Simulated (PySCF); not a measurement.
# Geometry relaxation of CH5N (charge +1) (part 1 of 2)

The run: geometry relaxation of CH5N, charge +1, multiplicity 2. Method and program: HF/6-31G*, UHF (PySCF 2.14.0).

The atoms were displaced at random from an optimised geometry. The geometry is that of the parent species in another charge or spin state. Figures and captions count atoms from 1; the log counts them from 0 in places.

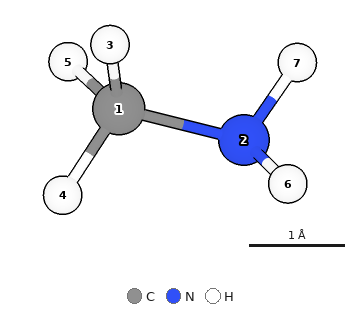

*The structure as given in the input (ball-and-stick view, seen at a tilt; atoms are numbered from 1 in the order of the input).*

### Input (run.py)
```python
import numpy
from pyscf import gto, scf, symm
from pyscf.hessian import thermo
from pyscf.geomopt.geometric_solver import kernel as optimise

mol = gto.M(
    atom='''
C     -0.441547    -0.150317    -0.265106
N      0.796396     0.387357     0.168221
H     -0.972718    -0.791935     0.446471
H     -0.324646    -0.718395    -1.208968
H     -1.138501     0.679865    -0.509905
H      1.419786    -0.376114     0.368871
H      0.717722     0.917443     1.028573
''',
    verbose=3,
    charge=1,
    max_memory=1860,
    spin=1,
    basis='6-31g*',
)

myscf = scf.UHF(mol)
myscf.conv_tol = 1e-10
myscf = myscf.newton()
converged, mol_eq = optimise(myscf, maxsteps=80)
print('converged:', converged)
print(mol_eq.tostring())

myscf.reset(mol_eq)
mol = mol_eq
myscf.kernel()
e_final = myscf.e_tot
print(f'total energy: {e_final:.8f} hartree')
hess = myscf.Hessian().kernel()
modes = thermo.harmonic_analysis(mol, hess)
print('frequencies (1/cm)', numpy.round(modes['freq_wavenumber'], 1))
symm.geom.TOLERANCE = 1e-3  # for the symmetry number
th = thermo.thermo(myscf, modes['freq_au'], 298.15, 101325)
thermo.dump_thermo(mol, th)
```

Machine: 1 thread of Arm Neoverse N1, 24 GiB of memory available, shared host.

Launch command:
```bash
OMP_NUM_THREADS=1 python run.py
```

### What the program printed
```
#|     Arguments passed to driver run_optimizer():      |#
customengine              <pyscf.geomopt.geometric_solver.PySCFEngine object>
maxiter                   80
----------------------------------------------------------
Custom engine selected.
Bonds will be generated from interatomic distances less than 1.20 times sum of covalent radii
21 internal coordinates being used (instead of 21 Cartesians)
Internal coordinate system (atoms numbered from 1):
Distance 1-2
Distance 1-3
Distance 1-4
Distance 1-5
Distance 2-6
Distance 2-7
Angle 2-1-3
Angle 2-1-4
Angle 2-1-5
Angle 3-1-4
Angle 3-1-5
Angle 4-1-5
Angle 1-2-6
Angle 1-2-7
Angle 6-2-7
Dihedral 3-1-2-6
Dihedral 3-1-2-7
Dihedral 4-1-2-6
Dihedral 4-1-2-7
Dihedral 5-1-2-6
Dihedral 5-1-2-7
Translation-X 1-7
Translation-Y 1-7
Translation-Z 1-7
Rotation-A 1-7
Rotation-B 1-7
Rotation-C 1-7
<class 'geometric.internal.Distance'> : 6
<class 'geometric.internal.Angle'> : 9
<class 'geometric.internal.Dihedral'> : 6
<class 'geometric.internal.TranslationX'> : 1
<class 'geometric.internal.TranslationY'> : 1
<class 'geometric.internal.TranslationZ'> : 1
<class 'geometric.internal.RotationA'> : 1
<class 'geometric.internal.RotationB'> : 1
<class 'geometric.internal.RotationC'> : 1
> ===== Optimization Info: ====
> Job type: Energy minimization
> Maximum number of optimization cycles: 80
> Initial / maximum trust radius (Angstrom): 0.100 / 0.300
> Convergence Criteria:
> Will converge when all 5 criteria are reached:
>  |Delta-E| < 1.00e-06
>  RMS-Grad  < 3.00e-04
>  Max-Grad  < 4.50e-04
>  RMS-Disp  < 1.20e-03
>  Max-Disp  < 1.80e-03
> === End Optimization Info ===

Geometry optimization cycle 1
Cartesian coordinates (Angstrom)
 Atom        New coordinates             dX        dY        dZ
   C  -0.441547  -0.150317  -0.265106    0.000000  0.000000  0.000000
   N   0.796396   0.387357   0.168221    0.000000  0.000000 -0.000000
   H  -0.972718  -0.791935   0.446471    0.000000  0.000000  0.000000
   H  -0.324646  -0.718395  -1.208968    0.000000  0.000000  0.000000
   H  -1.138501   0.679865  -0.509905    0.000000  0.000000  0.000000
   H   1.419786  -0.376114   0.368871    0.000000  0.000000  0.000000
   H   0.717722   0.917443   1.028573    0.000000  0.000000  0.000000

WARN: Mole.unit (angstrom) is changed to Bohr

WARN: HOMO -0.26492469612481 >= LUMO -0.26492469612481

converged SCF energy = -94.899697793307  <S^2> = 0.76063728  2S+1 = 2.0106091
--------------- SecondOrderUHF_Scanner gradients ---------------
         x                y                z
0 C     0.0552427752    -0.0195138771     0.0726639873
1 N     0.0160733844     0.0492112222    -0.0695928553
2 H    -0.0176247911    -0.0036282824    -0.0099504978
3 H    -0.0045440436    -0.0058826518    -0.0177118642
4 H    -0.0117542959     0.0126572069    -0.0074816664
5 H    -0.0292558416    -0.0065137712     0.0185984043
6 H    -0.0081371873    -0.0263298466     0.0134744920
----------------------------------------------
cycle 1: E = -94.8996977933  dE = -94.8997  norm(grad) = 0.139883
Step    0 : Gradient = 5.287e-02/9.334e-02 (rms/max) Energy = -94.8996977933
Hessian Eigenvalues: 2.30000e-02 5.00000e-02 5.00000e-02 ... 4.28357e-01 4.53749e-01 4.66719e-01

Geometry optimization cycle 2
Cartesian coordinates (Angstrom)
 Atom        New coordinates             dX        dY        dZ
   C  -0.519708  -0.150274  -0.313212   -0.078161  0.000043 -0.048106
   N   0.722772   0.256797   0.306797   -0.073624 -0.130560  0.138576
   H  -0.999840  -0.789441   0.426294   -0.027122  0.002494 -0.020177
   H  -0.327271  -0.715975  -1.212135   -0.002625  0.002420 -0.003167
   H  -1.163960   0.688702  -0.536624   -0.025459  0.008837 -0.026719
   H   1.556101  -0.324378   0.342779    0.136315  0.051736 -0.026092
   H   0.788399   0.982473   1.014257    0.070677  0.065030 -0.014316
converged SCF energy = -94.9281544847476  <S^2> = 0.76266067  2S+1 = 2.0126208
--------------- SecondOrderUHF_Scanner gradients ---------------
         x                y                z
0 C     0.0077776748     0.0059390282     0.0038747881
1 N    -0.0164560600    -0.0024479599    -0.0192529479
2 H     0.0021283987     0.0006515980     0.0015951513
3 H    -0.0038548700     0.0006673229    -0.0015889349
4 H    -0.0054883812    -0.0033133744    -0.0044083208
5 H     0.0066161771     0.0025044673     0.0117178455
6 H     0.0092770607    -0.0040010822     0.0080624186
----------------------------------------------
cycle 2: E = -94.9281544847  dE = -0.0284567  norm(grad) = 0.03462
Step    1 : Displace = 1.096e-01/2.041e-01 (rms/max) Trust = 1.000e-01 (=) Grad = 1.309e-02/2.545e-02 (rms/max) E (change) = -94.9281544847 (-2.846e-02) Quality = 0.884
Hessian Eigenvalues: 2.30004e-02 4.30797e-02 5.00000e-02 ... 4.27683e-01 4.54184e-01 4.68801e-01

Geometry optimization cycle 3
Cartesian coordinates (Angstrom)
 Atom        New coordinates             dX        dY        dZ
   C  -0.523744  -0.167853  -0.301067   -0.004036 -0.017579  0.012144
   N   0.716067   0.242584   0.330822   -0.006705 -0.014213  0.024025
   H  -1.035358  -0.808053   0.415972   -0.035518 -0.018612 -0.010322
   H  -0.296413  -0.719495  -1.197619    0.030858 -0.003520  0.014515
   H  -1.112242   0.711577  -0.498009    0.051718  0.022875  0.038615
   H   1.552504  -0.326471   0.295741   -0.003597 -0.002094 -0.047039
   H   0.755678   1.015616   0.982318   -0.032720  0.033143 -0.031939
converged SCF energy = -94.9308149822066  <S^2> = 0.76276826  2S+1 = 2.0127278
--------------- SecondOrderUHF_Scanner gradients ---------------
         x                y                z
0 C     0.0005439079     0.0001588474    -0.0011520363
1 N    -0.0066031662     0.0021973630    -0.0087766855
2 H     0.0006284509    -0.0002594581     0.0013734590
3 H     0.0003164329     0.0005416829     0.0012212985
4 H     0.0022529175    -0.0006696395     0.0012541640
5 H     0.0014382380    -0.0008847078     0.0031395131
6 H     0.0014232191    -0.0010840879     0.0029402873
----------------------------------------------
cycle 3: E = -94.9308149822  dE = -0.0026605  norm(grad) = 0.0127669
Step    2 : Displace = 4.516e-02/6.907e-02 (rms/max) Trust = 1.414e-01 (+) Grad = 4.825e-03/1.120e-02 (rms/max) E (change) = -94.9308149822 (-2.660e-03) Quality = 1.170
Hessian Eigenvalues: 2.30002e-02 3.16756e-02 5.00000e-02 ... 4.32755e-01 4.53789e-01 4.67173e-01

Geometry optimization cycle 4
Cartesian coordinates (Angstrom)
 Atom        New coordinates             dX        dY        dZ
   C  -0.524408  -0.169758  -0.292419   -0.000664 -0.001906  0.008648
   N   0.719913   0.232501   0.352559    0.003846 -0.010082  0.021737
   H  -1.054606  -0.813958   0.404981   -0.019248 -0.005905 -0.010991
   H  -0.288727  -0.717804  -1.191074    0.007686  0.001691  0.006545
   H  -1.112696   0.711837  -0.496121   -0.000454  0.000260  0.001888
   H   1.558934  -0.324141   0.278750    0.006430  0.002331 -0.016991
   H   0.758082   1.029227   0.971481    0.002404  0.013612 -0.010836
converged SCF energy = -94.9311812281368  <S^2> = 0.76286584  2S+1 = 2.0128247
--------------- SecondOrderUHF_Scanner gradients ---------------
         x                y                z
0 C    -0.0005231174    -0.0002013900     0.0004870201
1 N     0.0027824326     0.0017409068    -0.0013712580
2 H    -0.0004703271    -0.0001939948    -0.0002902102
3 H     0.0003151333    -0.0002096359     0.0003395843
4 H    -0.0001588657     0.0001605021     0.0002613755
5 H    -0.0009472099    -0.0005039160     0.0003794026
6 H    -0.0009980458    -0.0007924723     0.0001940858
----------------------------------------------
cycle 4: E = -94.9311812281  dE = -0.000366246  norm(grad) = 0.0041088
Step    3 : Displace = 1.666e-02/2.477e-02 (rms/max) Trust = 2.000e-01 (+) Grad = 1.553e-03/3.557e-03 (rms/max) E (change) = -94.9311812281 (-3.662e-04) Quality = 1.120
Hessian Eigenvalues: 2.28140e-02 2.30694e-02 5.00000e-02 ... 4.44246e-01 4.56136e-01 4.72077e-01

Geometry optimization cycle 5
Cartesian coordinates (Angstrom)
 Atom        New coordinates             dX        dY        dZ
   C  -0.525078  -0.171747  -0.291650   -0.000670 -0.001989  0.000769
   N   0.716613   0.227325   0.360856   -0.003299 -0.005176  0.008297
   H  -1.057741  -0.815358   0.403730   -0.003136 -0.001400 -0.001251
   H  -0.288657  -0.717083  -1.192136    0.000070  0.000722 -0.001062
   H  -1.109356   0.712265  -0.495553    0.003340  0.000428  0.000569
   H   1.560349  -0.320769   0.275021    0.001415  0.003371 -0.003729
   H   0.760361   1.033270   0.967889    0.002279  0.004043 -0.003592
converged SCF energy = -94.9312240649533  <S^2> = 0.76289157  2S+1 = 2.0128503
--------------- SecondOrderUHF_Scanner gradients ---------------
         x                y                z
0 C    -0.0004508728    -0.0004933735    -0.0000758347
1 N     0.0014460292     0.0009095824     0.0003410842
2 H     0.0000029401     0.0000283361    -0.0000775018
3 H    -0.0000150032    -0.0001433495    -0.0001082230
4 H     0.0001572239     0.0001587560     0.0001557422
5 H    -0.0006109591    -0.0002762164    -0.0001646032
6 H    -0.0005293581    -0.0001837350    -0.0000706638
----------------------------------------------
cycle 5: E = -94.931224065  dE = -4.28368e-05  norm(grad) = 0.00209672
Step    4 : Displace = 5.343e-03/1.040e-02 (rms/max) Trust = 2.828e-01 (+) Grad = 7.925e-04/1.742e-03 (rms/max) E (change) = -94.9312240650 (-4.284e-05) Quality = 1.200
Hessian Eigenvalues: 1.98562e-02 2.30071e-02 5.00000e-02 ... 4.42591e-01 4.53866e-01 4.66969e-01

Geometry optimization cycle 6
Cartesian coordinates (Angstrom)
 Atom        New coordinates             dX        dY        dZ
   C  -0.525782  -0.171629  -0.291051   -0.000704  0.000118  0.000599
   N   0.715190   0.225180   0.362881   -0.001424 -0.002145  0.002025
   H  -1.059588  -0.815903   0.402972   -0.001847 -0.000545 -0.000758
   H  -0.287372  -0.716025  -1.191283    0.001285  0.001058  0.000853
   H  -1.110257   0.711874  -0.496400   -0.000901 -0.000391 -0.000847
   H   1.561491  -0.319256   0.274361    0.001142  0.001513 -0.000660
   H   0.762810   1.033663   0.966677    0.002449  0.000393 -0.001212
converged SCF energy = -94.9312297543718  <S^2> = 0.76290262  2S+1 = 2.0128613
--------------- SecondOrderUHF_Scanner gradients ---------------
         x                y                z
0 C    -0.0002950010    -0.0000295307    -0.0000562761
1 N     0.0002929547     0.0000052548     0.0001092127
2 H     0.0000181272    -0.0000001982     0.0000180180
3 H     0.0000935155     0.0000608295     0.0000555548
4 H     0.0000069521    -0.0000098302    -0.0000357755
5 H    -0.0000289304    -0.0000428068    -0.0000638782
6 H    -0.0000876181     0.0000162816    -0.0000268558
```

Cost: the PySCF run behind this (7 atoms in its input) took 13 s (wall time) on one thread of Arm Neoverse N1. The machine was shared, so the time is rough.
